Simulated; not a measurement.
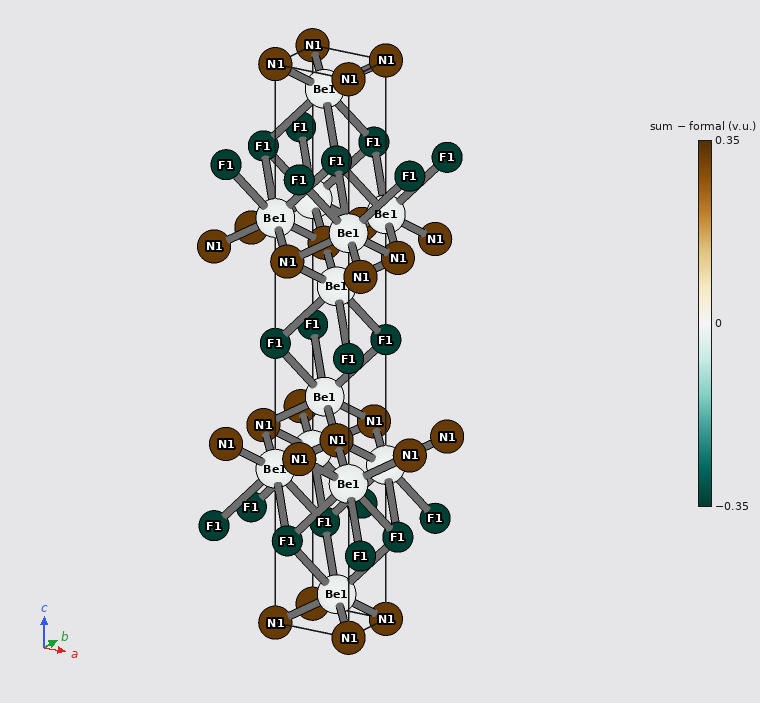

Atoms of Be$_{2}$NF (R-3m, No. 166) coloured by their computed bond-valence sum less the size of their formal valence (view slightly off an axis).

Bond valence s = exp((R0 − d)/b), R0 fitted to published crystal structures with b = 0.37 Å; R0 in Å: Be2+–F 1.279; Be2+–N 1.495.

Source of the atomic positions: the end point of a relaxation with DFT PBEsol, scalar-relativistic, plane waves, PAW; the starting structure was generated, so it need not be a known form of this composition.

```xyz
12
Lattice="2.6640 0.0000 0.0000 -1.3320 2.3071 0.0000 0.0000 0.0000 13.4412" Properties=species:S:1:pos:R:3 pbc="T T T"
Be    0.0000    1.5380   12.6645
Be    0.0000    0.0000    9.7374
N     0.0000    0.0000    0.0000
F     1.3320    0.7690   11.2010
Be    0.0000    0.0000    3.7037
Be    1.3320    0.7690    0.7767
N     1.3320    0.7690    4.4804
F     0.0000    1.5380    2.2402
Be    1.3320    0.7690    8.1841
Be    0.0000    1.5380    5.2570
N     0.0000    1.5380    8.9608
F     0.0000    0.0000    6.7206
```

Site labels: Be1 at 0.333, 0.667, 0.942; N1 at 0.000, 0.000, 0.000; F1 at 0.667, 0.333, 0.833.

Question: Give the sums of all sites.

Answer:
```tsv
site	x, y, z	formal valence	bond-valence sum	difference
Be1	0.333, 0.667, 0.942	+2	1.99	-0.01
N1	0.000, 0.000, 0.000	−3	3.32	0.32
F1	0.667, 0.333, 0.833	−1	0.66	-0.34
```

Question: Is the structure strained by this measure?

Answer: The global instability index (root mean square of the differences over all atoms) is 0.23 v.u.: above 0.2, which by the usual rule of thumb marks a strained structure.

Time and hardware: the PBEsol cell relaxation behind this (4 atoms in its input) took 12 s (wall time) on one thread (processor not recorded). The program was a development build.
